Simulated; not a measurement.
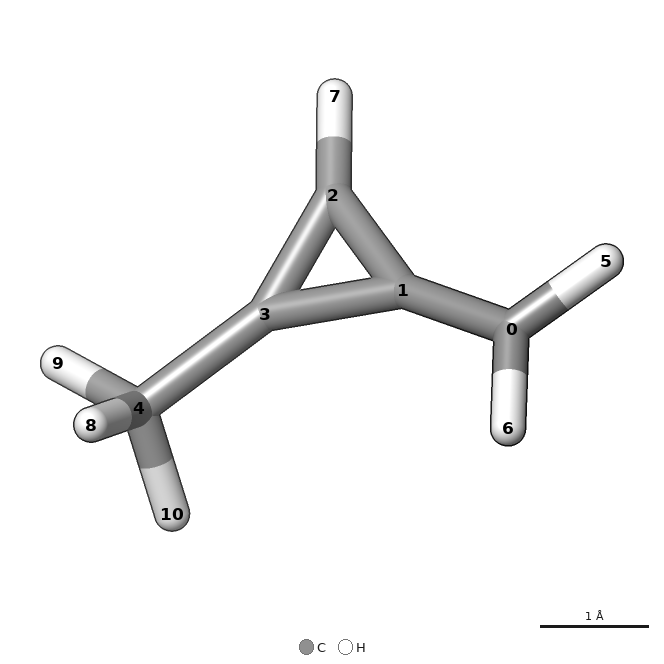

The picture shows the input geometry. Atoms are numbered from 0, in the order of the input.

Input file:

```yaml
crystal:
  periodic: [false, false, false]
  atoms:
    - {symbol: C, position_ang: [-1.519058, 0.832051, 1.243629]}
    - {symbol: C, position_ang: [-0.599051, 0.009423, 0.756060]}
    - {symbol: C, position_ang: [0.170544, -1.195463, 0.772499]}
    - {symbol: C, position_ang: [0.397121, -0.348037, -0.209739]}
    - {symbol: C, position_ang: [1.120628, 0.021048, -1.429909]}
    - {symbol: H, position_ang: [-2.069002, 0.584037, 2.142197]}
    - {symbol: H, position_ang: [-1.739869, 1.770508, 0.751654]}
    - {symbol: H, position_ang: [0.407441, -2.135749, 1.244654]}
    - {symbol: H, position_ang: [1.634571, 0.975083, -1.282918]}
    - {symbol: H, position_ang: [1.849095, -0.737784, -1.717064]}
    - {symbol: H, position_ang: [0.412780, 0.167783, -2.250563]}
basis:
  gaussian: {orbitals: def2-SVP}
hamiltonian: {xc: {name: BLYP}, dispersion: d4}
md: {timestep: 1 fs, n_steps: 30, ensemble: nvt_langevin, temperature: 1500, initial_velocities: maxwell_boltzmann, friction: 0.01, seed: 501}
```

It was started with:

```sh
dft run in.yaml --threads 2 --pin off --events-out ev --progress --plain --max-ram 4352MiB
```

Output (its end):

```
mean field -5271.94731904 eV, -193.7404905206 hartree, gradient 1.1e-5 eV, S^2 0.000000; 0 other end points of the search recorded, 0 dependent functions left out
the calculation of the forces begins
reference -5271.94761928 eV, -193.7405015540 hartree; 18, 18 occupied and 82, 82 virtual orbitals, 1138 factors
1138 factors; their error is unknown
mean field -5271.94731904 eV, -193.7404905206 hartree, gradient 2.1e-5 eV, S^2 0.000000; 1 other end points of the search recorded, 0 dependent functions left out
the calculation of the forces begins
reference -5271.94761928 eV, -193.7405015540 hartree; 18, 18 occupied and 82, 82 virtual orbitals, 1138 factors
md step    30: t =    30.00 fs  T =   762.7 K  F+E_penalty+E_count = -5272.39045927 eV  E_kin = 1.084509 eV  (53 SCF iters, 5 dispersion substeps)
Total energy: -5272.39075950 eV, -193.7567866570 hartree
Atom 0 at    -1.527782     1.051976     0.987816 Å, force    -0.724405     2.837213    -1.831412 eV/Å
Atom 1 at    -0.698853     0.119153     0.564513 Å, force     0.979260    -2.027097    -0.709105 eV/Å
Atom 2 at     0.128703    -1.042258     0.839771 Å, force     0.194753     0.480196    -0.840193 eV/Å
Atom 3 at     0.137942    -0.580104    -0.469059 Å, force    -2.157891    -0.307717     5.359804 eV/Å
Atom 4 at     1.092956    -0.384830    -1.438254 Å, force     5.324485     3.001851    -4.330985 eV/Å
Atom 5 at    -1.794636     1.151219     2.022240 Å, force    -0.369005    -0.018354     0.888837 eV/Å
Atom 6 at    -1.799492     1.945336     0.273029 Å, force     0.264748    -1.530890     1.204660 eV/Å
Atom 7 at     0.772060    -1.522065     1.642386 Å, force    -0.712651     0.189618    -0.863672 eV/Å
Atom 8 at     2.113282     0.232713    -0.934218 Å, force    -2.437310    -1.349317    -1.138975 eV/Å
Atom 9 at     1.575895    -1.270426    -1.887321 Å, force    -0.054548    -0.537491     0.379171 eV/Å
Atom 10 at     0.895939     0.243215    -2.431488 Å, force    -0.307436    -0.738013     1.881869 eV/Å
Dipole moment:     0.435511    -0.161967    -0.117333 e Å
```

The run converged.

Time and hardware: the calculation behind this (11 atoms in its input) took 52 s of wall time on 2 threads of Arm Neoverse V1. The host was shared, so the time is rough. The program was a development build.
